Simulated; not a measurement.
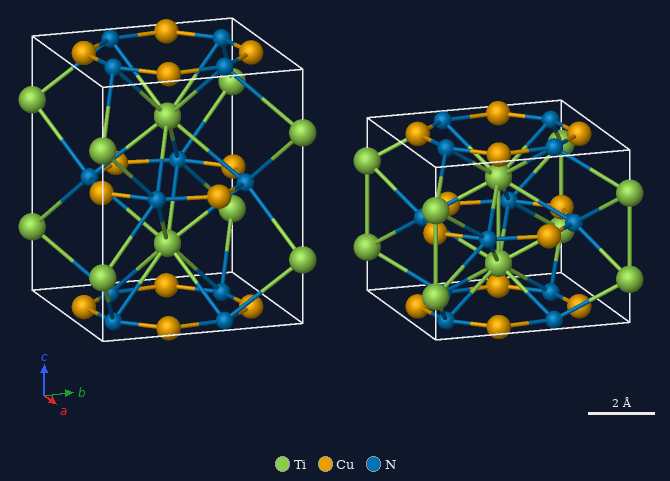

Two geometries of solid TiCu2N2 (built on the CaBe2N2-140 type type), drawn at one scale. One is the start of a relaxation, the other its converged end. Style: ball-and-stick. Shown: the conventional cell (2 times the calculation's cell), slightly off an axis. Lengths and directions refer to the drawn axes.

Theory: DFT, PBEsol, plane waves, PAW. (plane-wave cutoff 420 eV; k-point mesh 6 × 6 × 6; occupations fermi dirac; smearing width 0.03 eV; no spin polarisation; cell and atoms relaxed; force threshold 0.01 eV/Å; at most 120 steps)

Which of the two is the end point?

The right one is the relaxed one. Over 10 accepted moves (12 points after the start) the energy falls by 6.385 eV per cell of the calculation. The largest force component goes from 0.77 to 0.0027 eV/Å. Pressure: −17.08 GPa at the start and 0.00 GPa at the end. At 2 points the geometry stayed and the basis and grid were re-selected for the new cell (energy shift of 28.4 meV per cell of the calculation at most each time). The largest moves relative to the cell, 0.026 Å, are those of Cu atoms. Largest moves by element: Cu 0.026 Å, N 0.009 Å. Ti stays in place. Cell: a = b 6.430 → 6.239 Å (−3.0 %), c 7.972 → 5.411 Å (−32.1 %). Volume −36.1 %. Among the contacts that change: Ti–Ti 3.986 → 2.706 Å, N–Ti 3.111 → 2.681 Å, Cu–Ti 3.225 → 2.798 Å, Cu–N 1.858 → 1.767 Å. New bonds form: Ti–Ti (3.99 → 2.71 Å). The space group stays I4/mcm (No. 140). Cost: 55 s on 4 threads of Arm Neoverse V2, with other jobs on the host, peak memory 0.72 GiB.
